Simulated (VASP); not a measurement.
# KNbO3 (001), KO below and NbO2 above, 1 units in VASP, part 3 of 4

How does KNbO3 (001), KO below and NbO2 above, 1 units behave as a surface?

VASP 6.6.1; PBEsol; plane waves and PAW (K_pv, O, Nb_pv).

So far. Step 2 (Surface relaxation): The run ended after 8 ionic steps, 0.817 eV below its first step, once the forces on the free atoms met EDIFFG = -0.03. Step 3 (Vacuum level and density of states): The vacuum level lies 5.70 eV above the highest filled level at the upper face; the two faces differ by 2.09 eV, the step that the slab's dipole of 0.187 e·Å makes.

**4. The slab in a field, field -0.1**

A field across the slab, with the atoms held, gives the electronic response: the dipole changes linearly with the field, and the energy has a linear term from the slab's own dipole and a quadratic one from its polarisability.

Contents of INCAR:

```
SYSTEM = KNbO3
PREC = Normal
ENCUT = 400
EDIFF = 1E-06
NELM = 120
ISMEAR = -1
SIGMA = 0.03
LREAL = .FALSE.
ALGO = Fast
GGA = PS
NBANDS = 24
LASPH = .TRUE.
LORBIT = 11
LWAVE = .FALSE.
LCHARG = .FALSE.
KPAR = 2
IDIPOL = 3
LDIPOL = .TRUE.
DIPOL = 0.5 0.5 0.51
EFIELD = -0.1
LVHAR = .TRUE.
```

Contents of POSCAR:

```
KNbO3
1.0
    4.0200000000      0.0000000000      0.0000000000
    0.0000000000      4.0200000000      0.0000000000
    0.0000000000      0.0000000000     20.0100000000
K O Nb
1 3 1
Direct
    0.0000000000      0.0000000000      0.4498811722
    0.5000000000      0.5000000000      0.4508783806
    0.0000000000      0.5000000000      0.5539314813
    0.5000000000      0.0000000000      0.5539314813
    0.5000000000      0.5000000000      0.5416023723
```

Contents of KPOINTS:

```
Automatic mesh
0
Gamma
8 8 1
0 0 0
```

The projector-augmented-wave data sets are K_pv, O and Nb_pv (PBE family, release 64).

Run with:

```bash
mpirun -np 2 vasp_std
```

Log:

```text
[banner, memory and clock lines left out]
running    2 mpi-ranks, on    1 nodes
 distrk:  each k-point on    1 cores,    2 groups
 distr:  one band on    1 cores,    1 groups

 POSCAR found type information on POSCAR K O Nb
 POSCAR found :  3 types and       5 ions
 [... a notice as in an earlier step ...]

 LDA part: xc-table for (Slater+PW92), standard interpolation
 POSCAR, INCAR and KPOINTS ok, starting setup
 FFT: planning ... GRIDC
 FFT: planning ... GRID_SOFT
 FFT: planning ... GRID
 WAVECAR not read
 entering main loop
       N       E                     dE             d eps       ncg     rms          rms(c)
DAV:   1     0.317457252306E+03    0.31746E+03   -0.14169E+04   840   0.961E+02
DAV:   2     0.668510171551E+01   -0.31077E+03   -0.29931E+03  1160   0.364E+02
DAV:   3    -0.450134685442E+02   -0.51699E+02   -0.51337E+02   768   0.122E+02
DAV:   4    -0.483717868124E+02   -0.33583E+01   -0.33497E+01  1160   0.481E+01
DAV:   5    -0.484012331630E+02   -0.29446E-01   -0.29438E-01   880   0.314E+00    0.407E+01
RMM:   6    -0.397532203835E+02    0.86480E+01   -0.40609E+01  1105   0.368E+01    0.102E+01
RMM:   7    -0.391681606790E+02    0.58506E+00   -0.36359E+00   996   0.146E+01    0.123E+01
RMM:   8    -0.388914541492E+02    0.27671E+00   -0.13914E+00  1051   0.857E+00    0.143E+00
RMM:   9    -0.388564842108E+02    0.34970E-01   -0.29206E-01  1102   0.351E+00    0.823E-01
RMM:  10    -0.388454552083E+02    0.11029E-01   -0.50519E-02  1098   0.176E+00    0.105E+00
RMM:  11    -0.388266406603E+02    0.18815E-01   -0.28740E-02  1072   0.101E+00    0.459E-01
RMM:  12    -0.388261857037E+02    0.45496E-03   -0.81264E-03  1096   0.702E-01    0.226E-01
RMM:  13    -0.388250942321E+02    0.10915E-02   -0.51074E-03  1062   0.485E-01    0.303E-01
RMM:  14    -0.388246654877E+02    0.42874E-03   -0.57157E-03  1070   0.402E-01    0.161E-01
RMM:  15    -0.388275679003E+02   -0.29024E-02   -0.24979E-03  1050   0.256E-01    0.499E-02
RMM:  16    -0.388281343461E+02   -0.56645E-03   -0.37708E-04  1122   0.118E-01    0.637E-02
RMM:  17    -0.388290416032E+02   -0.90726E-03   -0.22394E-04  1021   0.838E-02    0.124E-02
RMM:  18    -0.388293172062E+02   -0.27560E-03   -0.84860E-05   935   0.425E-02    0.120E-02
RMM:  19    -0.388295255322E+02   -0.20833E-03   -0.51349E-05  1042   0.401E-02    0.478E-03
RMM:  20    -0.388295576191E+02   -0.32087E-04   -0.15495E-05   817   0.172E-02    0.499E-03
RMM:  21    -0.388296064143E+02   -0.48795E-04   -0.10828E-05   813   0.201E-02    0.177E-03
RMM:  22    -0.388296339105E+02   -0.27496E-04   -0.48933E-06   723   0.183E-02    0.308E-03
RMM:  23    -0.388296413320E+02   -0.74215E-05   -0.13314E-06   654   0.118E-02    0.227E-03
RMM:  24    -0.388296521023E+02   -0.10770E-04   -0.16614E-06   644   0.967E-03    0.178E-03
RMM:  25    -0.388296536956E+02   -0.15933E-05   -0.40766E-07   621   0.933E-03    0.887E-04
RMM:  26    -0.388296550741E+02   -0.13784E-05   -0.15936E-07   580   0.351E-03    0.316E-04
RMM:  27    -0.388296557148E+02   -0.64077E-06   -0.92139E-08   587   0.344E-03
   1 F= -.38829656E+02 E0= -.38829656E+02  d E =-.200429E-10
```

The job ended after 50 s (2 MPI ranks of Intel Xeon Platinum 8259CL at 2.50GHz (Skylake/Cascade Lake), shared host; peak memory 0.46 GiB).

OUTCAR, selected parts (step 4):

```text
The static configuration has the point symmetry C_4v.

 Found     15 irreducible k-points:

   NELECT =      36.0000    total number of electrons

 dipolmoment           0.000000      0.000000      0.156524 electrons x Angstroem

 E-fermi :  -2.8490

 k-point     1 :       0.0000    0.0000    0.0000
  band No.  band energies     occupation
    ...
     14      -5.8405      2.00000
     15      -5.7707      2.00000
     16      -4.9938      2.00000
     17      -4.4010      2.00000
     18      -4.4010      2.00000
     19      -2.2241      0.00000
     20      -0.7926      0.00000
     21      -0.5276      0.00000
     22      -0.5276      0.00000
     23       0.9136      0.00000
    ...

 k-point     2 :       0.1250    0.0000    0.0000
  band No.  band energies     occupation
    ...
     14      -5.8708      2.00000
     15      -5.6181      2.00000
     16      -4.8944      2.00000
     17      -4.7132      2.00000
     18      -4.5898      2.00000
     19      -1.7560      0.00000
     20      -0.6638      0.00000
     21      -0.6156      0.00000
     22      -0.5130      0.00000
     23       1.0107      0.00000
    ...

  Total       -5.7116595     -5.7116595     -1.7570532      0.0000000      0.0000000     -0.0000000
  in kB      -28.2991697    -28.2991697     -8.7055518      0.0000000      0.0000000     -0.0000000
  external PRESSURE =     -21.7679637 kB  Pullay stress =       0.0000000 kB

 POSITION                                       TOTAL-FORCE (eV/Angst)
 -----------------------------------------------------------------------------------
      0.00000      0.00000      9.00212         0.000000     -0.000000      0.020918
      2.01000      2.01000      9.02208         0.000000      0.000000     -0.074416
      0.00000      2.01000     11.08417        -0.000000     -0.000000     -0.024580
      2.01000      0.00000     11.08417         0.000000     -0.000000     -0.024580
      2.01000      2.01000     10.83746         0.000000     -0.000000      0.102657
 -----------------------------------------------------------------------------------
    total drift:                                0.000000      0.000000     -0.047229

  FREE ENERGIE OF THE ION-ELECTRON SYSTEM (eV)
  ---------------------------------------------------
  free  energy   TOTEN  =       -38.8296557148 eV

  energy  without entropy=      -38.8296557148  energy(sigma->0) =      -38.82965571

 vacuum level on the upper side and lower side of the slab         2.919        -0.753

 total charge
# of ion       s       p       d       tot
------------------------------------------
    1        0.075   6.124   0.107   6.306
    2        1.600   3.417   0.000   5.018
    3        1.586   3.446   0.000   5.032
    4        1.586   3.446   0.000   5.032
    5        0.432   6.548   2.892   9.872
--------------------------------------------------
tot          5.279  22.981   2.999  31.260

[... 8 parts as in an earlier step ...]

[... 5 further parts left out ...]
```

Numbers from this step:

```yaml
electronic_steps: 27
free_energy_toten: -38.83 eV
fermi_energy: -2.849 eV
dipole_moment: 0, 0, 0.1565 e·Å
gap_on_the_k_mesh: 1.329 eV
least_direct_gap_on_the_k_mesh: 2.177 eV
```

Zero at the Fermi level. Planar average of the electrostatic potential against height:

| height (Å) | planar average of the electrostatic potential (eV) |
| --- | --- |
| 0 | 4.65 |
| 1 | 2.15 |
| 2 | 2.25 |
| 3 | 2.35 |
| 4 | 2.45 |
| 5 | 2.55 |
| 6 | 2.64 |
| 7 | 2.71 |
| 8 | 2.45 |
| 9 | -0.581 |
| 10 | -0.146 |
| 11 | -8.95 |
| 12 | 3.30 |
| 13 | 5.03 |
| 14 | 5.19 |
| 15 | 5.30 |
| 16 | 5.40 |
| 17 | 5.50 |
| 18 | 5.60 |
| 19 | 5.70 |

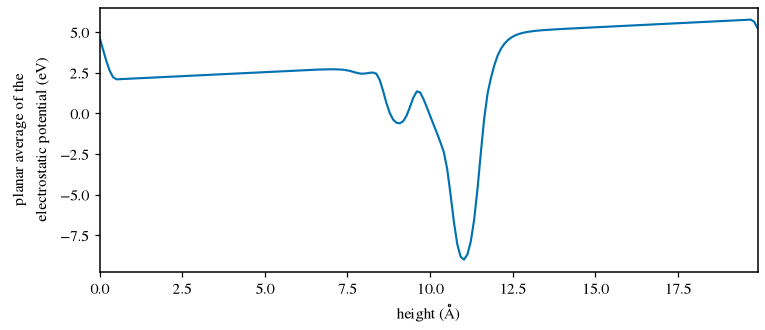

Planar average of the electrostatic potential against height.

Force by atom:

| atom | x (eV/Å) | y (eV/Å) | z (eV/Å) | size |
| --- | --- | --- | --- | --- |
| K1 | 0.000 | 0.000 | 0.021 | 0.021 |
| O2 | 0.000 | 0.000 | -0.074 | 0.074 |
| O3 | 0.000 | 0.000 | -0.025 | 0.025 |
| O4 | 0.000 | 0.000 | -0.025 | 0.025 |
| Nb5 | 0.000 | 0.000 | 0.103 | 0.103 |

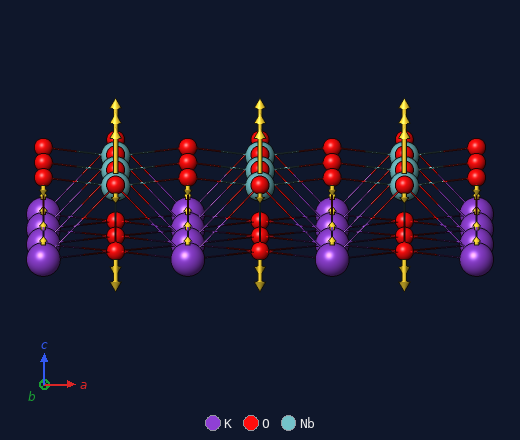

Force as arrows, the longest 0.103 eV/Å. 3×3×1 cells are drawn. Some periodic images of atoms are drawn too.

Energy at zero smearing: -38.82966 eV.

**5. The slab in a field, field 0.1**

INCAR, as its differences from that of step 4:

```diff
@@ -19,3 +19,3 @@
 DIPOL = 0.5 0.5 0.51
-EFIELD = -0.1
+EFIELD = 0.1
 LVHAR = .TRUE.
```

POSCAR is that of step 4.

KPOINTS is that of step 4.

Run with:

```bash
mpirun -np 2 vasp_std
```

Log:

```text
[... set-up lines as in an earlier step ...]
 entering main loop
       N       E                     dE             d eps       ncg     rms          rms(c)
DAV:   1     0.318590355423E+03    0.31859E+03   -0.14163E+04   840   0.960E+02
DAV:   2     0.731586868473E+01   -0.31127E+03   -0.29973E+03  1160   0.364E+02
DAV:   3    -0.448764960828E+02   -0.52192E+02   -0.51809E+02   752   0.123E+02
DAV:   4    -0.482772948438E+02   -0.34008E+01   -0.33916E+01  1160   0.484E+01
DAV:   5    -0.483088384296E+02   -0.31544E-01   -0.31532E-01   904   0.326E+00    0.406E+01
RMM:   6    -0.398712566590E+02    0.84376E+01   -0.39993E+01  1111   0.365E+01    0.102E+01
RMM:   7    -0.392692037472E+02    0.60205E+00   -0.38217E+00   997   0.150E+01    0.128E+01
RMM:   8    -0.389292069093E+02    0.34000E+00   -0.12314E+00  1048   0.819E+00    0.165E+00
RMM:   9    -0.388966727125E+02    0.32534E-01   -0.30083E-01  1083   0.332E+00    0.807E-01
RMM:  10    -0.388823516849E+02    0.14321E-01   -0.39100E-02  1074   0.172E+00    0.104E+00
RMM:  11    -0.388630624601E+02    0.19289E-01   -0.27494E-02  1018   0.921E-01    0.256E-01
RMM:  12    -0.388639241039E+02   -0.86164E-03   -0.80987E-03  1101   0.655E-01    0.232E-01
RMM:  13    -0.388625310047E+02    0.13931E-02   -0.70766E-03  1048   0.535E-01    0.274E-01
RMM:  14    -0.388621286301E+02    0.40237E-03   -0.41105E-03  1091   0.358E-01    0.134E-01
RMM:  15    -0.388651779832E+02   -0.30494E-02   -0.18819E-03  1048   0.214E-01    0.479E-02
RMM:  16    -0.388656688559E+02   -0.49087E-03   -0.38433E-04  1103   0.121E-01    0.422E-02
RMM:  17    -0.388664467218E+02   -0.77787E-03   -0.15175E-04   984   0.631E-02    0.106E-02
RMM:  18    -0.388667546377E+02   -0.30792E-03   -0.99088E-05   970   0.439E-02    0.131E-02
RMM:  19    -0.388668714213E+02   -0.11678E-03   -0.32060E-05   956   0.342E-02    0.152E-02
RMM:  20    -0.388669451475E+02   -0.73726E-04   -0.19908E-05   861   0.259E-02    0.579E-03
RMM:  21    -0.388669706537E+02   -0.25506E-04   -0.46526E-06   715   0.169E-02    0.347E-03
RMM:  22    -0.388670011517E+02   -0.30498E-04   -0.69426E-06   776   0.162E-02    0.451E-03
RMM:  23    -0.388670101448E+02   -0.89931E-05   -0.17844E-06   653   0.121E-02    0.179E-03
RMM:  24    -0.388670141367E+02   -0.39919E-05   -0.68222E-07   617   0.883E-03    0.408E-03
RMM:  25    -0.388670227149E+02   -0.85781E-05   -0.41772E-07   615   0.657E-03    0.188E-03
RMM:  26    -0.388670241695E+02   -0.14547E-05   -0.15749E-07   607   0.509E-03    0.938E-04
RMM:  27    -0.388670249695E+02   -0.80001E-06   -0.98203E-08   569   0.348E-03
   1 F= -.38867025E+02 E0= -.38867025E+02  d E =-.470489E-10
```

The job ended after 50 s (2 MPI ranks; peak memory 0.46 GiB).

Parts of OUTCAR (step 5):

```text
   NELECT =      36.0000    total number of electrons

 dipolmoment           0.000000      0.000000      0.217389 electrons x Angstroem

 E-fermi :  -2.9950

 k-point     1 :       0.0000    0.0000    0.0000
  band No.  band energies     occupation
    ...
     14      -5.8668      2.00000
     15      -5.8082      2.00000
     16      -5.0381      2.00000
     17      -4.4396      2.00000
     18      -4.4396      2.00000
     19      -2.2507      0.00000
     20      -0.5443      0.00000
     21      -0.5443      0.00000
     22      -0.3669      0.00000
     23       0.8152      0.00000
    ...

  Total       -5.5969116     -5.5969116     -1.8961036      0.0000000      0.0000000      0.0000000
  in kB      -27.7306363    -27.7306363     -9.3944951      0.0000000      0.0000000      0.0000000
  external PRESSURE =     -21.6185892 kB  Pullay stress =       0.0000000 kB

 POSITION                                       TOTAL-FORCE (eV/Angst)
 -----------------------------------------------------------------------------------
      0.00000      0.00000      9.00212        -0.000000      0.000000     -0.056075
      2.01000      2.01000      9.02208        -0.000000      0.000000      0.079071
      0.00000      2.01000     11.08417        -0.000000     -0.000000      0.034964
      2.01000      0.00000     11.08417        -0.000000      0.000000      0.034964
      2.01000      2.01000     10.83746         0.000000      0.000000     -0.092925
 -----------------------------------------------------------------------------------
    total drift:                               -0.000000      0.000000     -0.047131

  FREE ENERGIE OF THE ION-ELECTRON SYSTEM (eV)
  ---------------------------------------------------
  free  energy   TOTEN  =       -38.8670249695 eV

  energy  without entropy=      -38.8670249695  energy(sigma->0) =      -38.86702497

 vacuum level on the upper side and lower side of the slab         1.342         0.828

[... 8 parts as in an earlier step ...]

[... 9 further parts left out ...]
```

This step gave:

| Property | Result |
| --- | --- |
| free energy (TOTEN) | -38.87 eV |
| Fermi energy | -2.995 eV |
| dipole moment | 0, 0, 0.2174 e·Å |
| gap on the k-mesh | 1.342 eV |
| least direct gap on the k-mesh | 2.189 eV |

Zero at the Fermi level. The planar average of the electrostatic potential by height:

| height (Å) | planar average of the electrostatic potential (eV) |
| --- | --- |
| 0 | 4.17 |
| 1 | 3.77 |
| 2 | 3.67 |
| 3 | 3.57 |
| 4 | 3.47 |
| 5 | 3.37 |
| 6 | 3.27 |
| 7 | 3.15 |
| 8 | 2.71 |
| 9 | -0.407 |
| 10 | -0.00505 |
| 11 | -8.84 |
| 12 | 3.36 |
| 13 | 4.93 |
| 14 | 4.90 |
| 15 | 4.81 |
| 16 | 4.71 |
| 17 | 4.61 |
| 18 | 4.51 |
| 19 | 4.41 |

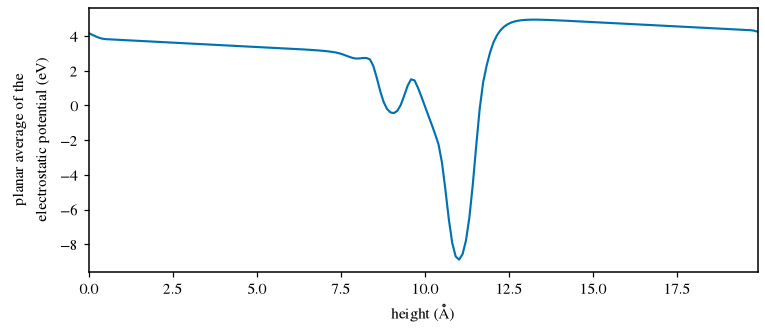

Planar average of the electrostatic potential against height.

Force by atom:

| atom | x (eV/Å) | y (eV/Å) | z (eV/Å) | size |
| --- | --- | --- | --- | --- |
| K1 | 0.0000 | 0.0000 | -0.0561 | 0.0561 |
| O2 | 0.0000 | 0.0000 | 0.0791 | 0.0791 |
| O3 | 0.0000 | 0.0000 | 0.0350 | 0.0350 |
| O4 | 0.0000 | 0.0000 | 0.0350 | 0.0350 |
| Nb5 | 0.0000 | 0.0000 | -0.0929 | 0.0929 |

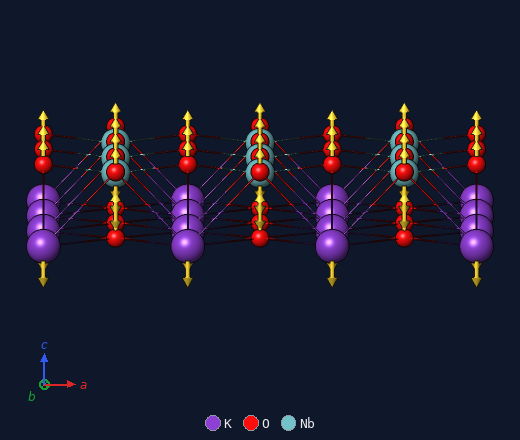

Force as arrows, the longest 0.0929 eV/Å. 3×3×1 cells are drawn. Some periodic images of atoms are drawn too.

Energy at zero smearing: -38.86702 eV.

**6. Putting the energies together**

This step: slab, PBEsol; plane waves and PAW (VASP 6.6.1).

No new run; the numbers come from the runs before.

Numbers from this step:

```
polarisability per area of the slab or monolayer : 0.2712 Å
ionisation potential at the upper face           : 5.700 eV
```

VASP counts both for electrons: a positive EFIELD is a field along -c, and a positive dipole, in electrons times A, points along -c. Field, by row:

| EFIELD (eV/Å) | dipole along z (e Å) | energy change (eV) |
| --- | --- | --- |
| -0.1 | 0.1565 | 0.01716 |
| 0 | 0.187 | 0 |
| 0.1 | 0.2174 | -0.02021 |

The polarisability is the slope of the dipole against the field, as a volume for each unit of area.

(Continued in part 4 of 4.)

[Lines on the potential files, build, host, timing and source positions are cut from VASP's logs without a mark.]

[Logs are printed without paths, hosts, clocks, repeated set-up lines and the standing remarks that a program may print on its own settings, such as how far it seeks lower states.]

[Hosts, paths, dates, database ids (printed as entryN), source tags and the programs' standing remarks are cut or masked in the printed files.]

[Runs that stopped without an error message from VASP are left out.]

[In band tables of VASP the shares of atoms and orbitals are scaled to a sum of 1 inside the atoms' spheres.]
